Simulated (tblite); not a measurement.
# C3H8Al2Cl2O: geometry relaxation (part 1 of 4)

The run: geometry relaxation of C3H8Al2Cl2O. Method and program: GFN2-xTB geometry optimisation, gas phase (tblite 0.8.0).

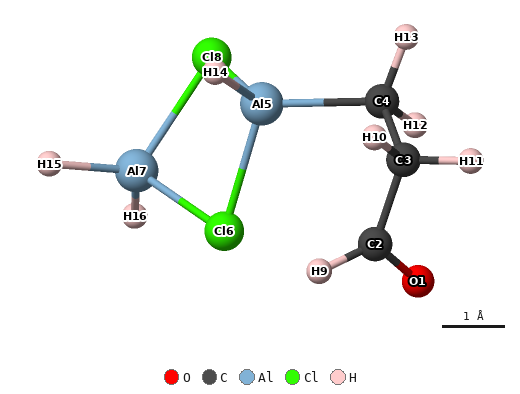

Fig. 1: The starting structure (ball-and-stick view, seen at a tilt; atoms are numbered from 1 in the order of the input). Sticks mark near contacts. Bond lengths as drawn: Al–C 1.97 Å, Al–Cl 2.21 to 2.24 Å, Al–H 1.57 to 1.62 Å, C–C 1.49 to 1.50 Å, C–H 1.09 to 1.14 Å and C–O 1.24 Å.

### Input file
```
{"job": {"kind": "relax", "xc": "GFN2-xTB", "basis": "xTB"}, "charge": 0, "multiplicity": 1}
O     -1.472900    -1.504900    -1.617400
C     -1.501800    -0.322900    -1.229700
C     -2.148000    -0.091200     0.095200
C     -1.210500    -0.511600     1.192700
Al     0.420000     0.578800     1.016700
Cl     1.354400     0.147000    -0.970800
Al     3.307900     0.196800     0.116300
Cl     2.237500    -0.174800     2.019500
H     -1.040600     0.471100    -1.812900
H     -2.420600     0.993900     0.242300
H     -3.118700    -0.640900     0.135600
H     -1.020000    -1.604000     1.017100
H     -1.701300    -0.399000     2.217700
H      0.139800     2.134800     1.229800
H      3.905100     1.690900    -0.029600
H      4.262100    -0.955100    -0.366500
```

The first line tells a small driver script what to run in tblite; the rest is the geometry in Å.

Machine: 1 CPU thread, shared host.

Command:
```bash
OMP_NUM_THREADS=1 python <driver script> task.json out
```

### Output
```
step      E/eV     max force
  0    -706.00957    3.807
  1    -706.17248    4.123
  2    -706.29683    0.667
  3    -706.34255    0.596
  4    -706.41955    0.374
  5    -706.43350    0.321
  6    -706.47786    0.500
  7    -706.49497    0.424
  8    -706.51725    0.293
  9    -706.52877    0.276
 10    -706.53716    0.252
 11    -706.54146    0.155
 12    -706.54546    0.193
 13    -706.55047    0.259
 14    -706.55633    0.324
 15    -706.56184    0.262
 16    -706.56674    0.201
 17    -706.57119    0.204
 18    -706.57529    0.256
 19    -706.57884    0.211
 20    -706.58165    0.138
 21    -706.58424    0.169
 22    -706.58707    0.198
 23    -706.58992    0.209
 24    -706.59251    0.133
 25    -706.59510    0.138
 26    -706.59832    0.140
 27    -706.60244    0.226
 28    -706.60690    0.231
 29    -706.61092    0.202
 30    -706.61429    0.176
 31    -706.61774    0.124
 32    -706.62224    0.176
 33    -706.62802    0.183
 34    -706.63431    0.220
 35    -706.63986    0.167
 36    -706.64388    0.130
 37    -706.64650    0.131
 38    -706.64916    0.122
 39    -706.65307    0.152
 40    -706.65847    0.198
 41    -706.66505    0.197
 42    -706.67244    0.217
 43    -706.68064    0.293
 44    -706.68974    0.285
 45    -706.68975    1.048
 46    -706.70557    0.245
 47    -706.71226    0.201
 48    -706.72627    0.200
 49    -706.73333    0.204
 50    -706.74862    0.223
 51    -706.75383    0.174
 52    -706.75983    0.154
 53    -706.76276    0.457
 54    -706.76710    0.195
 55    -706.76999    0.121
 56    -706.77237    0.170
 57    -706.77400    0.203
 58    -706.77749    0.213
 59    -706.78050    0.172
 60    -706.78390    0.162
 61    -706.78801    0.188
 62    -706.79474    0.279
 63    -706.80202    0.338
 64    -706.79808    1.016
 65    -706.80972    0.299
 66    -706.81174    0.110
 67    -706.81339    0.108
 68    -706.81607    0.132
 69    -706.81785    0.144
 70    -706.82111    0.132
 71    -706.82354    0.106
 72    -706.82570    0.110
 73    -706.82761    0.125
 74    -706.82947    0.096
 75    -706.83095    0.102
 76    -706.83165    0.350
 77    -706.83344    0.113
 78    -706.83546    0.065
 79    -706.83862    0.138
 80    -706.84114    0.098
 81    -706.84262    0.150
 82    -706.84408    0.101
 83    -706.84581    0.087
 84    -706.84773    0.105
 85    -706.85008    0.155
 86    -706.85195    0.175
 87    -706.85315    0.118
 88    -706.85384    0.223
 89    -706.85452    0.066
 90    -706.85518    0.060
 91    -706.85615    0.053
 92    -706.85666    0.069
 93    -706.85756    0.087
 94    -706.85832    0.111
 95    -706.85916    0.113
 96    -706.86011    0.126
 97    -706.86135    0.109
 98    -706.86257    0.081
 99    -706.86358    0.087
100    -706.86447    0.076
101    -706.86529    0.059
102    -706.86594    0.054
103    -706.86645    0.056
104    -706.86688    0.044
105    -706.86720    0.032
106    -706.86737    0.023
107    -706.86745    0.028
108    -706.86751    0.022
109    -706.86756    0.017
110    -706.86761    0.015
111    -706.86766    0.015
112    -706.86770    0.016
113    -706.86776    0.019
114    -706.86784    0.023
115    -706.86793    0.020
116    -706.86802    0.018
117    -706.86808    0.019
118    -706.86813    0.017
119    -706.86819    0.019
120    -706.86827    0.027
121    -706.86838    0.034
122    -706.86849    0.037
123    -706.86862    0.033
124    -706.86877    0.037
125    -706.86892    0.031
126    -706.86906    0.037
127    -706.86915    0.026
128    -706.86923    0.023
129    -706.86933    0.029
130    -706.86944    0.030
131    -706.86954    0.028
132    -706.86960    0.022
133    -706.86965    0.021
134    -706.86971    0.033
135    -706.86980    0.041
136    -706.86989    0.031
137    -706.86996    0.021
138    -706.87002    0.020
139    -706.87009    0.036
140    -706.87023    0.053
141    -706.87046    0.066
142    -706.87079    0.062
143    -706.87112    0.040
144    -706.87136    0.026
145    -706.87149    0.025
146    -706.87157    0.024
147    -706.87165    0.023
148    -706.87171    0.035
149    -706.87180    0.018
150    -706.87190    0.023
151    -706.87197    0.023
152    -706.87205    0.019
153    -706.87212    0.018
154    -706.87217    0.016
155    -706.87221    0.013
156    -706.87224    0.013
157    -706.87227    0.012
158    -706.87231    0.010
159    -706.87233    0.014
160    -706.87236    0.014
161    -706.87238    0.016
162    -706.87240    0.011
163    -706.87242    0.009
```

### Trajectory as extended XYZ (Å, eV, eV/Å), 50 of the 164 frames kept, from step=0 to step=163
```
16
Properties=species:S:1:pos:R:3:forces:R:3 step=0 energy=-706.00957
O    -1.4729   -1.5049   -1.6174    0.2900   2.6400   0.1290
C    -1.5018   -0.3229   -1.2297   -0.6320  -3.7450  -0.2590
C    -2.1480   -0.0912    0.0952   -1.7210   2.0110  -0.1190
C    -1.2105   -0.5116    1.1927    0.5890  -1.1100   1.3080
Al    0.4200    0.5788    1.0167   -0.2060   0.5240  -0.0680
Cl    1.3544    0.1470   -0.9708    0.6470   0.2020   0.4730
Al    3.3079    0.1968    0.1163    0.4110   0.3020  -0.5620
Cl    2.2375   -0.1748    2.0195    0.1360   0.2670  -0.1660
H    -1.0406    0.4711   -1.8129   -0.2030   0.3060  -0.0400
H    -2.4206    0.9939    0.2423    0.3310  -0.7180  -0.2590
H    -3.1187   -0.6409    0.1356    0.6410   0.0830  -0.1100
H    -1.0200   -1.6040    1.0171   -0.2410   0.4030   0.4450
H    -1.7013   -0.3990    2.2177    0.3310  -0.2770  -1.1790
H     0.1398    2.1348    1.2298    0.4510  -0.4710  -0.1510
H     3.9051    1.6909   -0.0296   -0.4050  -0.5170   0.2690
H     4.2621   -0.9551   -0.3665   -0.4200   0.0990   0.2890
16
Properties=species:S:1:pos:R:3:forces:R:3 step=3 energy=-706.34255
O    -1.4605   -1.4907   -1.6384    0.0660   0.4760  -0.0600
C    -1.5250   -0.3609   -1.2188   -0.1380  -0.5290  -0.2380
C    -2.1800   -0.0578    0.0964    0.1620  -0.0800   0.1160
C    -1.1976   -0.5323    1.2143    0.0430   0.0580  -0.3220
Al    0.4110    0.5960    1.0140   -0.0600   0.0710  -0.0360
Cl    1.3822    0.1565   -0.9509    0.4320   0.2070   0.2860
Al    3.3228    0.2082    0.0948    0.1410   0.1070  -0.2420
Cl    2.2439   -0.1617    2.0110    0.1130   0.2970  -0.1910
H    -1.0569    0.4728   -1.8039   -0.4130  -0.0800   0.3290
H    -2.4133    0.9919    0.2335    0.0570   0.2220  -0.1300
H    -3.1032   -0.6383    0.1346   -0.0670  -0.0300   0.1010
H    -1.0304   -1.6001    1.0342   -0.1610  -0.1820   0.2320
H    -1.6937   -0.4110    2.1844   -0.0600  -0.1680  -0.1120
H     0.1594    2.1176    1.2233    0.3380  -0.1390  -0.1110
H     3.8889    1.6712   -0.0181   -0.2130  -0.1960   0.1930
H     4.2450   -0.9524   -0.3545   -0.2400  -0.0340   0.1850
16
Properties=species:S:1:pos:R:3:forces:R:3 step=7 energy=-706.49497
O    -1.4530   -1.4884   -1.6867    0.0220  -0.2910  -0.2030
C    -1.5609   -0.3915   -1.2267   -0.1390   0.3470   0.0660
C    -2.1888   -0.0728    0.0885   -0.0390  -0.1570   0.2400
C    -1.1932   -0.5529    1.1834   -0.1000  -0.1240   0.1850
Al    0.4206    0.5801    1.0098   -0.0800   0.1420   0.0120
Cl    1.4592    0.2179   -0.9162   -0.2290   0.0980  -0.3430
Al    3.3489    0.2139    0.0665    0.1750   0.1430   0.1160
Cl    2.2747   -0.0745    1.9715    0.1040   0.0800   0.2400
H    -1.1490    0.4956   -1.7472    0.0070   0.0680  -0.1430
H    -2.3836    0.9983    0.1935    0.0490  -0.1320  -0.0450
H    -3.1214   -0.6325    0.1758   -0.1030   0.0280   0.0480
H    -1.0677   -1.6398    1.0766   -0.0330  -0.0240  -0.1140
H    -1.7000   -0.4385    2.1544    0.0760   0.1040  -0.0810
H     0.2491    2.1145    1.1939    0.1550  -0.1460  -0.0770
H     3.8578    1.6685    0.0313    0.0970   0.0670   0.0610
H     4.1997   -0.9888   -0.3125    0.0380  -0.2020   0.0380
16
Properties=species:S:1:pos:R:3:forces:R:3 step=10 energy=-706.53716
O    -1.4570   -1.4874   -1.7143   -0.0390   0.2480  -0.0170
C    -1.5838   -0.3937   -1.2360   -0.0380  -0.1520  -0.0340
C    -2.1980   -0.0998    0.0974    0.0150   0.0140  -0.0340
C    -1.1987   -0.5771    1.1856    0.0850   0.0280  -0.0360
Al    0.4241    0.5717    1.0070   -0.0330  -0.0040  -0.1120
Cl    1.4606    0.2602   -0.9478    0.0270   0.0360   0.0110
Al    3.3711    0.2234    0.0766   -0.0500   0.0340  -0.0290
Cl    2.3004   -0.0218    1.9841    0.0040   0.0210   0.0970
H    -1.1902    0.5177   -1.7437   -0.0650  -0.1550  -0.0790
H    -2.3631    0.9748    0.1736   -0.0580   0.0260   0.1380
H    -3.1488   -0.6266    0.2052    0.0060  -0.0290  -0.0330
H    -1.0863   -1.6639    1.0765    0.0030  -0.0220  -0.0270
H    -1.6987   -0.4330    2.1496    0.0290   0.0320   0.0950
H     0.3070    2.1084    1.1718    0.0320  -0.0940  -0.0300
H     3.8664    1.6899    0.0599    0.1470  -0.0490   0.0100
H     4.1874   -1.0338   -0.2895   -0.0660   0.0660   0.0810
16
Properties=species:S:1:pos:R:3:forces:R:3 step=13 energy=-706.55047
O    -1.4630   -1.4756   -1.7322   -0.0850  -0.2420  -0.0370
C    -1.5975   -0.3951   -1.2378    0.0110   0.1390  -0.0090
C    -2.2000   -0.1047    0.1013   -0.0270   0.0340   0.0000
C    -1.1933   -0.5820    1.1858   -0.0750  -0.0170  -0.0130
Al    0.4214    0.5697    0.9907    0.1260  -0.1440  -0.0330
Cl    1.4628    0.2764   -0.9572    0.0650   0.0180   0.0530
Al    3.3712    0.2331    0.0777   -0.0800  -0.0100   0.0800
Cl    2.3070   -0.0053    2.0019   -0.0690   0.0370  -0.0890
H    -1.2090    0.5052   -1.7567   -0.0460   0.1130  -0.0450
H    -2.3663    0.9707    0.1885   -0.0380  -0.0220   0.0810
H    -3.1537   -0.6293    0.2076    0.0490  -0.0300  -0.0030
H    -1.0904   -1.6709    1.0723    0.0180   0.0350   0.0350
H    -1.6897   -0.4270    2.1561    0.1080  -0.0260  -0.0450
H     0.3265    2.0927    1.1612   -0.0240   0.0740  -0.0170
H     3.8919    1.6875    0.0685    0.1310  -0.0200  -0.0120
H     4.1745   -1.0364   -0.2716   -0.0640   0.0600   0.0540
16
Properties=species:S:1:pos:R:3:forces:R:3 step=17 energy=-706.57119
O    -1.4993   -1.4769   -1.7558   -0.0850   0.1200   0.1420
C    -1.6224   -0.3937   -1.2544   -0.0680  -0.0180  -0.0080
C    -2.2056   -0.1124    0.1032    0.0320  -0.0230  -0.0170
C    -1.1904   -0.5934    1.1755    0.1250  -0.0030  -0.0620
Al    0.4400    0.5390    0.9602   -0.0950   0.1340   0.0760
Cl    1.4841    0.3117   -0.9679    0.0290  -0.0280  -0.0750
Al    3.3632    0.2533    0.1013    0.1470   0.0750   0.0510
Cl    2.3038    0.0359    2.0120   -0.0310  -0.0470   0.0000
H    -1.2591    0.5126   -1.7862   -0.0340   0.0240   0.0230
H    -2.3790    0.9580    0.2274   -0.0060  -0.0120  -0.0720
H    -3.1549   -0.6427    0.2140    0.0210  -0.0500  -0.0090
H    -1.0962   -1.6817    1.0746    0.0040  -0.0450   0.0120
H    -1.6514   -0.4230    2.1588    0.0250  -0.0030  -0.0440
H     0.3586    2.0781    1.1350   -0.0710  -0.0490  -0.0280
H     3.9664    1.6777    0.0832    0.0370  -0.0300  -0.0090
H     4.1345   -1.0337   -0.2248   -0.0300  -0.0440   0.0200
16
Properties=species:S:1:pos:R:3:forces:R:3 step=20 energy=-706.58165
O    -1.5327   -1.4743   -1.7503   -0.0200   0.0910  -0.0350
C    -1.6444   -0.3854   -1.2614   -0.0190  -0.0100   0.0590
C    -2.2054   -0.1168    0.1050   -0.0200   0.0160   0.0160
C    -1.1755   -0.6007    1.1625    0.0090  -0.0280  -0.0150
Al    0.4403    0.5400    0.9537    0.0030   0.0280  -0.0820
Cl    1.5013    0.3240   -0.9810    0.0670  -0.0030   0.0600
Al    3.3772    0.2733    0.1229   -0.0040  -0.0790  -0.0550
Cl    2.2941    0.0479    2.0145    0.0030  -0.0350   0.0320
H    -1.2890    0.5234   -1.7999   -0.0500  -0.0760   0.0390
H    -2.3885    0.9499    0.2392   -0.0020   0.0200  -0.0440
H    -3.1488   -0.6586    0.2149    0.0230  -0.0300   0.0330
H    -1.0962   -1.6911    1.0775    0.0400  -0.0400  -0.0490
H    -1.6232   -0.4221    2.1501   -0.0040   0.0220   0.0000
H     0.3592    2.0675    1.1179   -0.0990   0.0960   0.0040
H     4.0152    1.6681    0.0876    0.0630   0.0950   0.0130
H     4.1087   -1.0362   -0.1972    0.0110  -0.0660   0.0220
16
Properties=species:S:1:pos:R:3:forces:R:3 step=23 energy=-706.58992
O    -1.5640   -1.4626   -1.7555    0.0040  -0.1650  -0.1280
C    -1.6689   -0.3791   -1.2584    0.0110   0.0120  -0.0270
C    -2.2086   -0.1204    0.1106   -0.0200  -0.0260   0.0550
C    -1.1614   -0.6120    1.1492   -0.0630   0.0260   0.0480
Al    0.4408    0.5468    0.9356    0.0550  -0.0100  -0.0540
Cl    1.5294    0.3370   -0.9826    0.0150   0.0200   0.0330
Al    3.3930    0.2806    0.1325    0.0270   0.0060   0.0170
Cl    2.2879    0.0565    2.0199   -0.0020   0.0080  -0.0300
H    -1.3258    0.5245   -1.8029    0.0180   0.0850   0.0060
H    -2.3955    0.9461    0.2404   -0.0130  -0.0030   0.0520
H    -3.1420   -0.6766    0.2243   -0.0340   0.0110   0.0760
H    -1.0913   -1.7061    1.0728    0.0330   0.0700  -0.0680
H    -1.5995   -0.4192    2.1403    0.0340  -0.0170  -0.0010
H     0.3463    2.0735    1.1023   -0.1020   0.0840  -0.0020
H     4.0644    1.6730    0.0961   -0.0080  -0.0440   0.0150
H     4.0875   -1.0530   -0.1683    0.0460  -0.0600   0.0080
16
Properties=species:S:1:pos:R:3:forces:R:3 step=27 energy=-706.60244
O    -1.6094   -1.4617   -1.7841   -0.0110   0.2180   0.0580
C    -1.7001   -0.3827   -1.2659   -0.0460  -0.0800  -0.0310
C    -2.2172   -0.1322    0.1209   -0.0060  -0.0200  -0.1000
C    -1.1465   -0.6144    1.1358    0.0930   0.0680  -0.0790
Al    0.4474    0.5632    0.8997   -0.1090   0.1070   0.0610
Cl    1.5728    0.3585   -0.9787    0.0060   0.0520  -0.0660
Al    3.4274    0.2845    0.1527    0.0320  -0.1010   0.0500
Cl    2.2776    0.0669    2.0178    0.0140   0.0700  -0.0380
H    -1.3694    0.5395   -1.7999    0.0240  -0.1090   0.0510
H    -2.4096    0.9352    0.2557   -0.0070  -0.0840   0.0250
H    -3.1419   -0.6982    0.2598   -0.0220   0.0360   0.0310
H    -1.0715   -1.7062    1.0453    0.0390   0.0470   0.0010
H    -1.5602   -0.4209    2.1344    0.0000  -0.0460   0.0490
H     0.2898    2.1017    1.0797   -0.0110  -0.1230  -0.0410
H     4.1292    1.6659    0.1103   -0.0290  -0.1040   0.0160
H     4.0740   -1.0900   -0.1274    0.0320   0.0700   0.0140
16
Properties=species:S:1:pos:R:3:forces:R:3 step=30 energy=-706.61429
O    -1.6588   -1.4497   -1.8169   -0.0500   0.0020   0.0260
C    -1.7423   -0.3849   -1.2753   -0.0090   0.0880   0.0970
C    -2.2284   -0.1483    0.1246   -0.0330   0.0090   0.0740
C    -1.1228   -0.6078    1.1141   -0.0510  -0.0500  -0.0180
Al    0.4413    0.5940    0.8678    0.0200  -0.0380  -0.0150
Cl    1.6195    0.3928   -0.9844    0.0080   0.0700  -0.0070
Al    3.4657    0.2779    0.1826   -0.1280  -0.1210  -0.0050
Cl    2.2682    0.0935    2.0103   -0.0360   0.1060   0.0020
H    -1.4116    0.5432   -1.7934    0.0520  -0.0140   0.0170
H    -2.4278    0.9126    0.2808   -0.0210   0.0200  -0.0640
H    -3.1456   -0.7158    0.3011    0.0080  -0.0310  -0.0260
H    -1.0439   -1.6964    1.0169    0.1120  -0.0360   0.0130
H    -1.5136   -0.4310    2.1304    0.0080  -0.0240  -0.0880
H     0.2330    2.1098    1.0477    0.0230   0.0380  -0.0240
H     4.1958    1.6353    0.1291    0.0150  -0.0360   0.0210
H     4.0636   -1.1162   -0.0793    0.0820   0.0200  -0.0040
```

Timing: the GFN2-xTB geometry optimisation behind this (16 atoms in its input) needed 3 s of wall time on one thread of Arm Neoverse N1, with a peak memory of 0.18 GiB. The machine was shared, so the time is rough.
